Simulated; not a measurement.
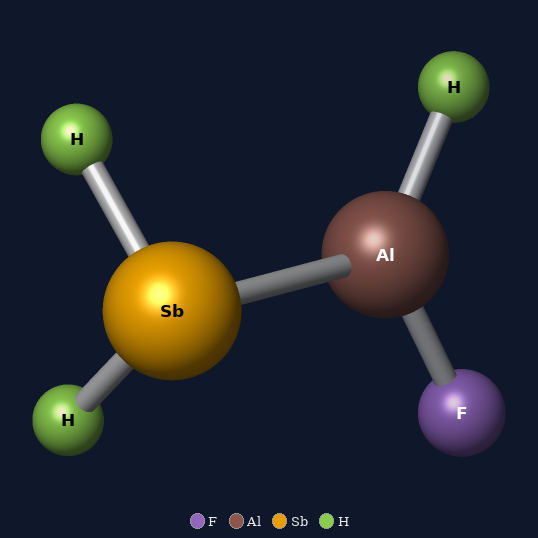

Starting geometry of the run.

Input:

```yaml
crystal:
  periodic: [false, false, false]
  atoms:
    - {symbol: F, position_ang: [-1.114571, -1.632440, 1.262318]}
    - {symbol: Al, position_ang: [-0.336098, -1.039295, -0.069796]}
    - {symbol: Sb, position_ang: [1.279882, 1.003655, 0.334777]}
    - {symbol: H, position_ang: [-0.594815, -1.800718, -1.431681]}
    - {symbol: H, position_ang: [0.842128, 1.591991, -1.209922]}
    - {symbol: H, position_ang: [-0.034426, 1.812905, 1.068103]}
basis:
  gaussian: {orbitals: def2-SVP}
hamiltonian: {xc: {name: r2SCAN}}
md: {timestep: 0.5 fs, n_steps: 20, ensemble: nvt_nose_hoover, temperature: 1500, initial_velocities: maxwell_boltzmann, seed: 0}
```

It was started with:

```sh
dft run in.yaml --threads 2 --pin off --events-out ev --progress --plain --max-ram 4352MiB
```

Output (its end):

```
mean field -15898.14010461 eV, -584.2458726982 hartree, gradient 9.0e-6 eV, S^2 0.000000; 1 other end points of the search recorded, 0 dependent functions left out
the calculation of the forces begins
reference -15898.14011592 eV, -584.2458731135 hartree; 24, 24 occupied and 49, 49 virtual orbitals, 831 factors
md step    20: t =    10.00 fs  T =  1125.5 K  F+E_penalty+E_count = -15898.14010461 eV  E_kin = 0.581934 eV  conserved = -15897.55939507 eV  (26 SCF iters)
Total energy: -15898.14011592 eV, -584.2458731135 hartree
Atom 0 at    -1.149245    -1.656174     1.308812 Å, force     0.403073     0.240164    -0.764678 eV/Å
Atom 1 at    -0.396219    -1.136821    -0.133053 Å, force    -0.013460     0.428961     1.326507 eV/Å
Atom 2 at     1.302772     1.029877     0.341733 Å, force    -1.643429    -0.023687    -0.345706 eV/Å
Atom 3 at    -0.848213    -1.976778    -1.386868 Å, force     0.103784     0.033347    -0.213593 eV/Å
Atom 4 at     0.724675     1.610643    -1.202146 Å, force     0.334434    -0.113631     0.164553 eV/Å
Atom 5 at    -0.165786     1.860632     0.992166 Å, force     0.815598    -0.565155    -0.167083 eV/Å
Dipole moment:     0.227169     0.057849    -0.263379 e Å
```

The calculation finished and met its thresholds.

Cost: the run behind this (6 atoms in its input) needed 52 s on 2 threads of Intel Xeon Platinum 8259CL. The host was shared, so the time is rough. The program was a development build.
